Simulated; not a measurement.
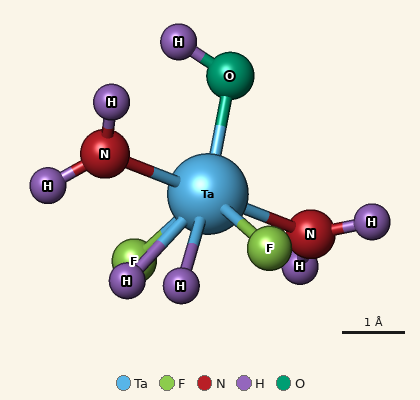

The input geometry (ball-and-stick view, seen at a tilt). Sticks mark near contacts. Bond lengths as drawn: F–Ta 1.93 to 2.28 Å, H–N 1.06 Å, H–O 1.01 Å, H–Ta 2.10 to 2.22 Å, N–Ta 2.16 Å and O–Ta 2.02 Å.

# TaN₂H₇OF₂: geometry relaxation (part 1 of 2)

System: TaN₂H₇OF₂.
Method: RKS PBE0-D4/def2-SVP.

The input holds or restrains some coordinates. It belongs to a series of runs on one base structure; here: pulled along the bonds that form and break, towards end A.

## Input file
```yaml
crystal:
  periodic: [false, false, false]
  atoms:
    - { symbol: Ta, position_ang: [0.0, 0.0, 0.0] }
    - { symbol: F, position_ang: [2.28, 0.0, 0.0] }
    - { symbol: "N", position_ang: [0.0, 0.0, 2.16] }
    - { symbol: H, position_ang: [-0.2456, -0.8845, 2.69] }
    - { symbol: H, position_ang: [0.2456, 0.8845, 2.69] }
    - { symbol: "N", position_ang: [0.0, 0.0, -2.16] }
    - { symbol: H, position_ang: [-0.6116, -0.6845, -2.69] }
    - { symbol: H, position_ang: [0.6116, 0.6845, -2.69] }
    - { symbol: O, position_ang: [-1.01, 1.7493, 0.0] }
    - { symbol: H, position_ang: [-1.4859, 1.8638, 0.8834] }
    - { symbol: F, position_ang: [-0.965, -1.6714, 0.0] }
    - { symbol: H, position_ang: [0.6622, -1.6867, 1.0613] }
    - { symbol: H, position_ang: [1.6779, -1.2317, 0.775] }
basis:
  gaussian: { orbitals: def2-SVP }
hamiltonian:
  xc: pbe0
  dispersion: d4
relax:
  f_tol: 0.15
  max_steps: 25
  restrain:
    - { distance: [0, 11], at: 3.0, k: 30.0 }
    - { distance: [12, 1], at: 2.12, k: 30.0 }
    - { distance: [0, 1], at: 1.93, k: 30.0 }
    - { distance: [12, 11], at: 0.66, k: 30.0 }
output:
  orbitals: {}
```

Hardware: 4 threads of Arm Neoverse V2, 24 GiB of memory available, shared host.

Command:
```bash
dft run input.yaml --threads 4 --pin off --max-ram 5120MiB --backend cpu --events-out ev --progress --plain --runs-dir out
```

## The program's output
```
The last accepted step is kept in [file] (removed where the run ends without a failure and the disk answers)
Engine: dft, aarch64-unknown-linux-gnu
Functional definition: PBE0
  parameter a = 0.25
  parameter kappa = 0.804
  parameter beta = 0.06672455060314922
  exchange = (1 - a)*pbe_x(kappa = kappa, mu = beta*pi^2/3) + a*exact_x
  correlation = pbe_c(beta = beta)
1476 factors; integrals over basis functions are off by at most 3.3e-4 eV
mean field evaluation 1: about -12088.7256 eV, gradient 9.9e1 eV
mean field evaluation 2: about -11884.7361 eV, gradient 3.0e2 eV
mean field evaluation 4: about -12108.2304 eV, gradient 1.7e1 eV
mean field evaluation 8: about -12108.8233 eV, gradient 6.9e-1 eV
mean field evaluation 16: about -12108.8243 eV, gradient 7.1e-4 eV
mean field -12108.82427369 eV, -444.9910844023 hartree, gradient 4.4e-5 eV, S^2 0.000000; 0 other end points of the search recorded, 0 dependent functions left out
the calculation of the forces begins
reference -12108.82432662 eV, -444.9910863473 hartree; 30, 30 occupied and 107, 107 virtual orbitals, 1476 factors
relax step   1: F+E_penalty+E_count = -12109.02386638 eV  Δ(F+E_penalty+E_count) = +0.000e0 eV  max|allowed force component| = 4.108e0 eV/Å  E_restraint = 22.03565100 eV  max|allowed force component, restraints' pulls added| = 2.559e1 eV/Å  Δτ_max = 0.0000 Å  (32 SCF iters, accepted)
  distance Ta 0 - H 11 = 2.1000 Å
  distance H 12 - F 1 = 1.5749 Å
  distance Ta 0 - F 1 = 2.2800 Å
  distance H 12 - H 11 = 1.1492 Å
these checks for a lower state are left out or cut short: starts, cluster_reference, orbital_swaps, neighbouring_geometries, increment
1476 factors; integrals over basis functions are off by at most 3.6e-4 eV
mean field -12110.18808771 eV, -445.0412036432 hartree, gradient 2.5e-5 eV, S^2 0.000000; 0 other end points of the search recorded, 0 dependent functions left out
[... from here on the field's lines of each further geometry are left out, up to the last ...]
relax step   2: F+E_penalty+E_count = -12110.39352294 eV  Δ(F+E_penalty+E_count) = -1.370e0 eV  max|allowed force component| = 3.592e0 eV/Å  E_restraint = 9.57222832 eV  max|allowed force component, restraints' pulls added| = 1.539e1 eV/Å  Δτ_max = 0.1949 Å  (40 SCF iters, accepted)
relax step   3: F+E_penalty+E_count = -12111.39498649 eV  Δ(F+E_penalty+E_count) = -1.001e0 eV  max|allowed force component| = 4.748e0 eV/Å  E_restraint = 2.28715053 eV  max|allowed force component, restraints' pulls added| = 8.027e0 eV/Å  Δτ_max = 0.1943 Å  (39 SCF iters, accepted)
relax step   4: F+E_penalty+E_count = -12112.23424102 eV  Δ(F+E_penalty+E_count) = -8.393e-1 eV  max|allowed force component| = 3.453e0 eV/Å  E_restraint = 0.45623265 eV  max|allowed force component, restraints' pulls added| = 3.508e0 eV/Å  Δτ_max = 0.1947 Å  (39 SCF iters, accepted)
relax step   5: F+E_penalty+E_count = -12112.71390106 eV  Δ(F+E_penalty+E_count) = -4.797e-1 eV  max|allowed force component| = 1.242e0 eV/Å  E_restraint = 0.11776475 eV  max|allowed force component, restraints' pulls added| = 9.673e-1 eV/Å  Δτ_max = 0.1908 Å  (37 SCF iters, accepted)
relax step   6: F+E_penalty+E_count = -12112.91352985 eV  Δ(F+E_penalty+E_count) = -1.996e-1 eV  max|allowed force component| = 1.245e0 eV/Å  E_restraint = 0.09652428 eV  max|allowed force component, restraints' pulls added| = 8.323e-1 eV/Å  Δτ_max = 0.1942 Å  (37 SCF iters, accepted)
relax step   7: F+E_penalty+E_count = -12112.99111819 eV  Δ(F+E_penalty+E_count) = -7.759e-2 eV  max|allowed force component| = 1.363e0 eV/Å  E_restraint = 0.07440296 eV  max|allowed force component, restraints' pulls added| = 5.344e-1 eV/Å  Δτ_max = 0.2000 Å  (31 SCF iters, accepted)
relax step   8: F+E_penalty+E_count = -12113.09166181 eV  Δ(F+E_penalty+E_count) = -1.005e-1 eV  max|allowed force component| = 1.455e0 eV/Å  E_restraint = 0.06768914 eV  max|allowed force component, restraints' pulls added| = 2.633e-1 eV/Å  Δτ_max = 0.1994 Å  (37 SCF iters, accepted)
relax step   9: F+E_penalty+E_count = -12113.18146720 eV  Δ(F+E_penalty+E_count) = -8.981e-2 eV  max|allowed force component| = 1.162e0 eV/Å  E_restraint = 0.08414638 eV  max|allowed force component, restraints' pulls added| = 9.091e-1 eV/Å  Δτ_max = 0.1956 Å  (36 SCF iters, accepted)
relax step  10: F+E_penalty+E_count = -12113.24191925 eV  Δ(F+E_penalty+E_count) = -6.045e-2 eV  max|allowed force component| = 1.335e0 eV/Å  E_restraint = 0.07676653 eV  max|allowed force component, restraints' pulls added| = 6.936e-1 eV/Å  Δτ_max = 0.1958 Å  (31 SCF iters, accepted)
relax step  11: F+E_penalty+E_count = -12113.28456255 eV  Δ(F+E_penalty+E_count) = -4.264e-2 eV  max|allowed force component| = 1.516e0 eV/Å  E_restraint = 0.06547057 eV  max|allowed force component, restraints' pulls added| = 9.042e-1 eV/Å  Δτ_max = 0.1957 Å  (37 SCF iters, accepted)
relax step  12: F+E_penalty+E_count = -12113.38327568 eV  Δ(F+E_penalty+E_count) = -9.871e-2 eV  max|allowed force component| = 1.575e0 eV/Å  E_restraint = 0.05918344 eV  max|allowed force component, restraints' pulls added| = 4.826e-1 eV/Å  Δτ_max = 0.2000 Å  (37 SCF iters, accepted)
relax step  13: F+E_penalty+E_count = -12113.44378262 eV  Δ(F+E_penalty+E_count) = -6.051e-2 eV  max|allowed force component| = 1.610e0 eV/Å  E_restraint = 0.05553690 eV  max|allowed force component, restraints' pulls added| = 3.138e-1 eV/Å  Δτ_max = 0.2000 Å  (37 SCF iters, accepted)
relax step  14: F+E_penalty+E_count = -12113.48682477 eV  Δ(F+E_penalty+E_count) = -4.304e-2 eV  max|allowed force component| = 1.556e0 eV/Å  E_restraint = 0.06175456 eV  max|allowed force component, restraints' pulls added| = 2.869e-1 eV/Å  Δτ_max = 0.1935 Å  (32 SCF iters, accepted)
relax step  15: F+E_penalty+E_count = -12113.50449315 eV  Δ(F+E_penalty+E_count) = -1.767e-2 eV  max|allowed force component| = 1.519e0 eV/Å  E_restraint = 0.05982865 eV  max|allowed force component, restraints' pulls added| = 4.247e-1 eV/Å  Δτ_max = 0.1960 Å  (32 SCF iters, accepted)
relax step  16: F+E_penalty+E_count = -12113.51339757 eV  Δ(F+E_penalty+E_count) = -8.904e-3 eV  max|allowed force component| = 1.581e0 eV/Å  E_restraint = 0.05721220 eV  max|allowed force component, restraints' pulls added| = 3.797e-1 eV/Å  Δτ_max = 0.2000 Å  (37 SCF iters, accepted)
the calculation of the forces begins
reference -12113.31688784 eV, -445.1561849270 hartree; 30, 30 occupied and 107, 107 virtual orbitals, 1476 factors
relax step  17: F+E_penalty+E_count = -12113.52002592 eV  Δ(F+E_penalty+E_count) = -6.628e-3 eV  max|allowed force component| = 1.618e0 eV/Å  E_restraint = 0.05415363 eV  max|allowed force component, restraints' pulls added| = 1.284e-1 eV/Å  Δτ_max = 0.0649 Å  (32 SCF iters, accepted)
  distance Ta 0 - H 11 = 3.0095 Å
  distance H 12 - F 1 = 2.1273 Å
  distance Ta 0 - F 1 = 1.9158 Å
  distance H 12 - H 11 = 0.7171 Å
1476 factors; integrals over basis functions are off by at most 4.5e-4 eV
mean field evaluation 160: about -12113.3168 eV, gradient 6.5e-4 eV
```

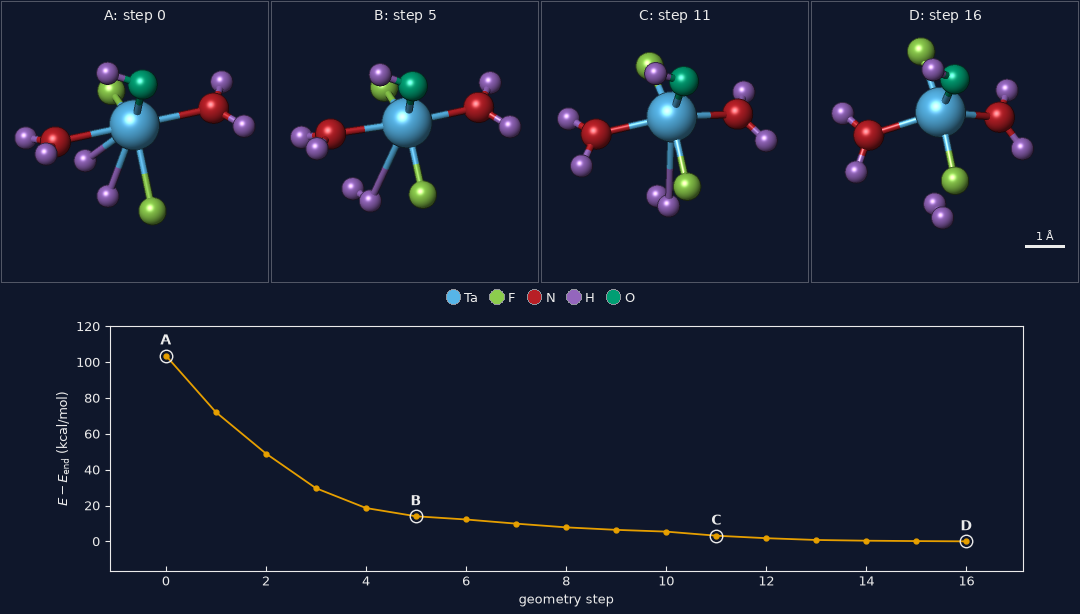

Frames of the restrained relaxation (ball-and-stick view, seen at a tilt) above the curves, on which the letters mark them (the first geometry is step 0 here and step 1 in the log).

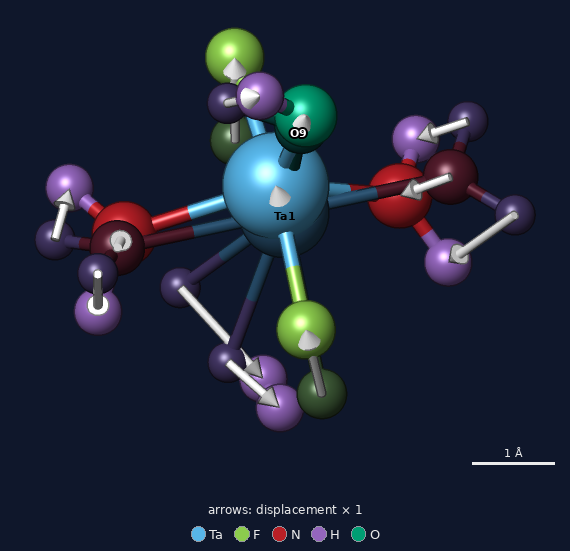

Start (faint) and end (solid) with the displacements as white arrows, at true length (ball-and-stick view, seen at a tilt). The two geometries are laid on each other by the best rigid fit. After 16 geometry steps the energy has fallen by 103.7 kcal/mol. Largest force component: 4.1 eV/Å at the start, 1.6 eV/Å at the end. The largest move after the best rigid fit is that of H12, 1.52 Å. Largest moves by element: H 1.52 Å, F 1.47 Å, N 0.75 Å, Ta 0.52 Å, O 0.36 Å. Among the contacts that change: Ta1–H12 2.100 → 3.010 Å, Ta1–H13 2.221 → 3.009 Å, H12–H13 1.149 → 0.717 Å, Ta1–F2 2.280 → 1.916 Å. New bonds form: H12–H13 (1.15 → 0.72 Å). Bonds break: Ta1–H12 (2.10 → 3.01 Å), Ta1–H13 (2.22 → 3.01 Å). Among the angles that change: N3–Ta1–N6 180.0° → 126.4°, F2–Ta1–F11 120.0° → 168.1°, N3–Ta1–O9 90.0° → 117.9°. (Atoms are counted from 1 in the order of the input.)

```
mean field -12113.31683745 eV, -445.1561830754 hartree, gradient 1.1e-5 eV, S^2 0.000000; 1 other end points of the search recorded, 0 dependent functions left out
the calculation of the forces begins
reference -12113.31688784 eV, -445.1561849270 hartree; 30, 30 occupied and 107, 107 virtual orbitals, 1476 factors
Total energy: -12113.52007631 eV, -445.1636519655 hartree
Atom 0 at    -0.322119     0.391435     0.103904 Å, force     0.106078     0.234733    -0.041738 eV/Å
Atom 1 at     1.512675     0.913182     0.281207 Å, force    -0.432837     0.077177    -0.044954 eV/Å
Atom 2 at    -0.201853    -0.369588     1.930797 Å, force     0.035075    -0.042744     0.026042 eV/Å
Atom 3 at    -0.926862    -0.958278     2.331907 Å, force     0.015548    -0.002986    -0.003457 eV/Å
Atom 4 at     0.655126    -0.424044     2.473799 Å, force    -0.000501     0.019910     0.012584 eV/Å
Atom 5 at     0.114650    -0.541839    -1.592064 Å, force     0.128363    -0.024033    -0.061553 eV/Å
Atom 6 at    -0.542923    -1.133221    -2.092905 Å, force     0.022581     0.013862     0.013807 eV/Å
Atom 7 at     1.046040    -0.598344    -1.999517 Å, force    -0.105310     0.009153     0.041501 eV/Å
Atom 8 at    -1.001377     2.151092    -0.079249 Å, force    -0.117997     0.126447     0.112288 eV/Å
Atom 9 at    -1.344388     2.780444     0.564679 Å, force     0.030769    -0.036874    -0.107791 eV/Å
Atom 10 at    -2.006168    -0.484006     0.025155 Å, force     0.027416     0.055489     0.008446 eV/Å
Atom 11 at     1.878741    -1.642708     0.379104 Å, force    -0.806747    -1.617719    -0.011373 eV/Å
Atom 12 at     2.297658    -1.060824     0.392882 Å, force     1.097560     1.187583     0.056197 eV/Å
Dipole moment:    -0.008953    -0.095446     0.232303 e Å
```

The PBE0-D4/def2-SVP relaxation behind this (13 atoms in its input) took 45 s on 4 threads of Arm Neoverse V2. The machine was shared, so the time is rough. The program was a development build.
